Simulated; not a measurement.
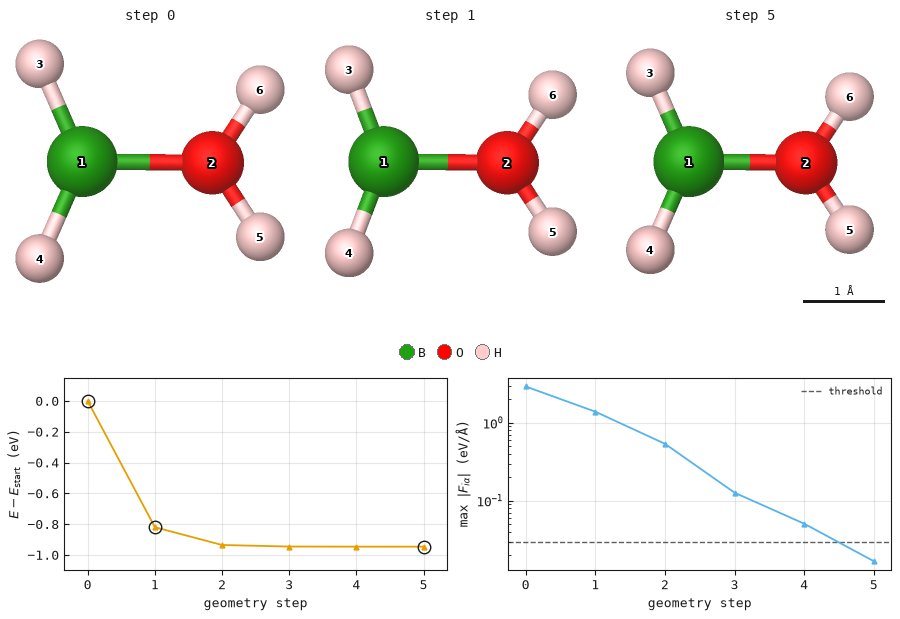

Frames of a relaxation of BH4O (charge +1), marked on the history of the run. Style: ball-and-stick. Shown face on.

Level of theory: RKS PBE-D4/def2-SVP.

Input file:
```yaml
crystal:
  periodic: [false, false, false]
  atoms:
    - {symbol: B, position_ang: [-0.054410, -0.803317, -0.198009]}
    - {symbol: O, position_ang: [0.051471, 0.759968, 0.187324]}
    - {symbol: H, position_ang: [1.109502, -1.355001, -0.488840]}
    - {symbol: H, position_ang: [-1.287556, -1.273920, -0.159161]}
    - {symbol: H, position_ang: [-0.815816, 1.366796, 0.453995]}
    - {symbol: H, position_ang: [0.996808, 1.305475, 0.204690]}
basis:
  gaussian: {orbitals: def2-SVP}
total_charge: 1
hamiltonian: {xc: pbe, dispersion: d4}
relax: {f_tol: 0.03, max_steps: 250}
```

Run as
```bash
dft run in.yaml --threads 2 --pin off --events-out ev --progress --plain --max-ram 4352MiB
```

What happens along the run?

Answer. The largest moves after the best rigid fit, 0.17 Å, are those of H3 and H4. Largest moves by element: H 0.17 Å, B 0.08 Å, O 0.08 Å. Among the contacts that change: B1–O2 1.614 → 1.448 Å, B1–H3 1.320 → 1.200 Å, O2–H5 1.092 → 0.989 Å. The energy falls by 0.946 eV in 5 geometry steps. The largest force component goes from 2.9 to 0.017 eV/Å. Cost: 2.7 s on 2 threads of Arm Neoverse V2, on a shared host. From step 0 to 1: H atoms move most (0.14 Å), energy −0.819 eV. From step 1 to 5: B1 moves most (0.06 Å), energy −0.127 eV.

```json
{"step": "0", "E − E(0), eV": "0.0000", "largest force component, eV/Å": "2.9218"}
{"step": "1", "E − E(0), eV": "-0.8192", "largest force component, eV/Å": "1.3881"}
{"step": "2", "E − E(0), eV": "-0.9348", "largest force component, eV/Å": "0.5374"}
{"step": "3", "E − E(0), eV": "-0.9449", "largest force component, eV/Å": "0.1268"}
{"step": "4", "E − E(0), eV": "-0.9456", "largest force component, eV/Å": "0.0508"}
{"step": "5", "E − E(0), eV": "-0.9457", "largest force component, eV/Å": "0.0168"}
```
